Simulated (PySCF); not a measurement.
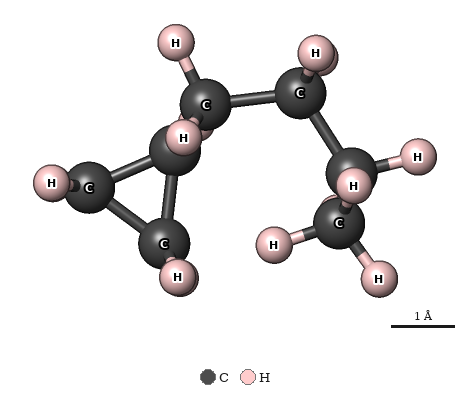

The structure as given in the input (ball-and-stick view, seen at a tilt). Bond lengths as drawn: C–C 1.50 to 1.53 Å and C–H 1.09 to 1.10 Å.

**NMR shielding calculation, with input and output: C₇H₁₄**

System: C₇H₁₄, SMILES CCCCC1CC1.
Method: GIAO WP04/pcSseg-1 NMR shielding, non-relativistic, IEF-PCM chloroform (PySCF 2.14.0).

The geometry comes from this level: PBE0-D3(BJ)/def2-SVP. Figures and captions count atoms from 1; the log counts them from 0 in places.

Input file:
```
{"job": {"xc": "WP04", "basis": "pcSseg-1", "solvent": "chloroform", "kind": "nmr", "pop": false}, "charge": 0, "multiplicity": 1}
C     -2.146715     0.847405    -0.622316
C     -1.719171    -0.544373    -0.180420
C     -0.951835    -0.576892     1.139422
C      0.408884     0.117755     1.133183
C      1.414457    -0.503765     0.195250
C      1.559575    -0.028818    -1.222652
C      2.638145     0.257212    -0.219881
H     -1.283930     1.506456    -0.806166
H     -2.731596     0.810814    -1.554071
H     -2.772621     1.334299     0.143690
H     -2.615735    -1.179365    -0.077238
H     -1.109114    -1.013975    -0.971101
H     -0.803817    -1.629426     1.438725
H     -1.578087    -0.126593     1.930234
H      0.293973     1.187106     0.882134
H      0.818284     0.097243     2.158278
H      1.557308    -1.580747     0.347873
H      0.930517     0.805341    -1.546869
H      1.756583    -0.766860    -2.004898
H      2.740135     1.284959     0.141722
H      3.585841    -0.280834    -0.305371
```

The first line tells a small driver script what to run in PySCF; the rest is the geometry in Å.

Command:
```bash
OMP_NUM_THREADS=1 python <driver script> task.json out
```

The program's output:
```
coarse grid: 16288 points
cycle   1  E = -282.2447951034  dE =  4.366e-01  |g| = 7.315e-01  |ddm| = 3.952e+00
cycle   2  E = -282.1541688382  dE =  9.063e-02  |g| = 9.378e-01  |ddm| = 1.418e+00
cycle   3  E = -282.3910946123  dE = -2.369e-01  |g| = 5.706e-02  |ddm| = 8.656e-01
cycle   4  E = -282.3916651880  dE = -5.706e-04  |g| = 2.657e-02  |ddm| = 7.411e-02
cycle   5  E = -282.3918157241  dE = -1.505e-04  |g| = 8.554e-03  |ddm| = 2.450e-02
cycle   6  E = -282.3918328393  dE = -1.712e-05  |g| = 1.182e-03  |ddm| = 7.425e-03
cycle   7  E = -282.3918331460  dE = -3.067e-07  |g| = 4.234e-04  |ddm| = 1.264e-03
final grid: 153664 points
cycle   8  E = -282.4586398176  dE = -9.048e-05  |g| = 9.929e-03  |ddm| = 4.670e-02
cycle   9  E = -282.4586225028  dE =  1.731e-05  |g| = 1.288e-02  |ddm| = 1.873e-02
cycle  10  E = -282.4586659148  dE = -4.341e-05  |g| = 5.678e-04  |ddm| = 1.088e-02
cycle  11  E = -282.4586659653  dE = -5.054e-08  |g| = 3.308e-04  |ddm| = 7.479e-04
cycle  12  E = -282.4586659906  dE = -2.525e-08  |g| = 6.266e-05  |ddm| = 2.736e-04
cycle  13  E = -282.4586659915  dE = -9.095e-10  |g| = 1.054e-05  |ddm| = 6.559e-05
```

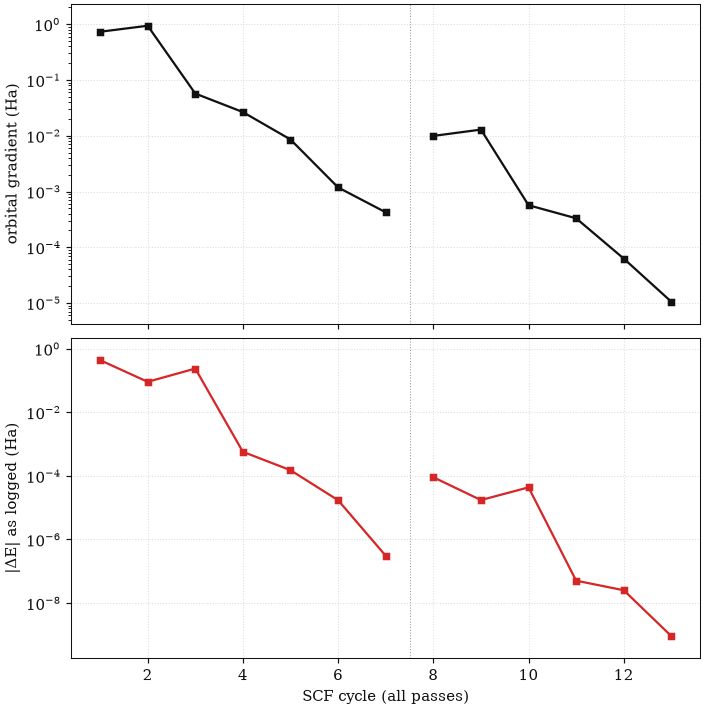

Convergence of the self-consistent field: orbital gradient and size of the energy change against the SCF cycle. The dotted line marks the change from a coarse to the final integration grid. The first 7 cycles use a coarse grid, the final grid takes over at cycle 8, and the field converges after 13 cycles in all.

```
converged SCF energy = -282.4586659915

GIAO shielding tensors (ppm)
atom      isotropic    diamagn.    paramagn.     s11        s22        s33       span
  0 C      157.180     248.862     -91.681    144.316    155.726    171.498     27.182
  1 C      148.597     249.547    -100.950    140.319    148.166    157.307     16.987
  2 C      138.615     249.926    -111.311    129.262    138.489    148.093     18.831
  3 C      139.768     249.496    -109.728    124.652    133.462    161.189     36.537
  4 C      159.256     250.957     -91.701    128.625    142.789    206.353     77.728
  5 C      164.032     253.117     -89.085    133.166    159.240    199.690     66.525
  6 C      167.510     258.311     -90.801    137.226    160.199    205.105     67.879
  7 H       30.544      33.904      -3.360     25.762     31.624     34.247      8.485
  8 H       30.597      28.717       1.880     26.849     27.617     37.326     10.478
  9 H       30.968      29.683       1.286     27.260     28.518     37.126      9.866
 10 H       30.319      29.612       0.707     25.301     28.971     36.686     11.385
 11 H       29.920      35.003      -5.083     26.251     30.298     33.211      6.960
 12 H       30.045      32.132      -2.087     25.642     29.133     35.362      9.720
 13 H       30.309      31.392      -1.084     25.701     29.069     36.155     10.454
 14 H       30.975      35.061      -4.086     27.302     31.030     34.593      7.292
 15 H       29.810      30.942      -1.132     24.053     29.557     35.821     11.768
 16 H       31.214      33.056      -1.842     24.984     29.249     39.409     14.425
 17 H       31.339      33.957      -2.618     26.646     29.127     38.245     11.599
 18 H       31.072      31.139      -0.066     26.113     27.076     40.028     13.915
 19 H       31.546      32.249      -0.703     25.784     29.587     39.266     13.483
 20 H       31.167      29.697       1.470     25.506     27.309     40.685     15.179
```

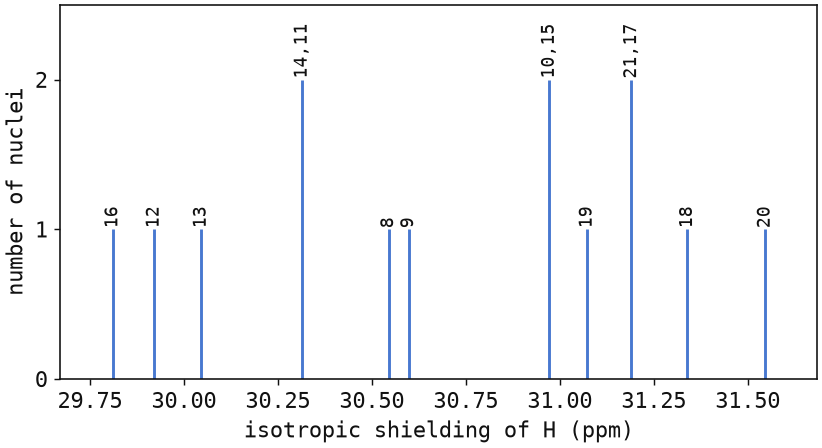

Isotropic shieldings of the hydrogen nuclei in this fixed geometry, labelled by atom number; shielding grows to the right, so chemical shift grows to the left. The least shielded is H16 (29.8 ppm), the most shielded H20 (31.5 ppm).

Summary:

- outcome: converged
- total energy: −282.458666 hartree
- HOMO: −8.90 eV
- LUMO: 0.16 eV
- dipole moment: 0.17 D
- isotropic shielding, C: 138.6 to 167.5 ppm
- isotropic shielding, H: 29.8 to 31.5 ppm
- hardware: 1 CPU thread, shared host
- wall time: 32 s
- peak memory: 1.1 GiB

Hardware: one thread of Intel Xeon at 2.6 GHz. The machine was shared with other jobs.
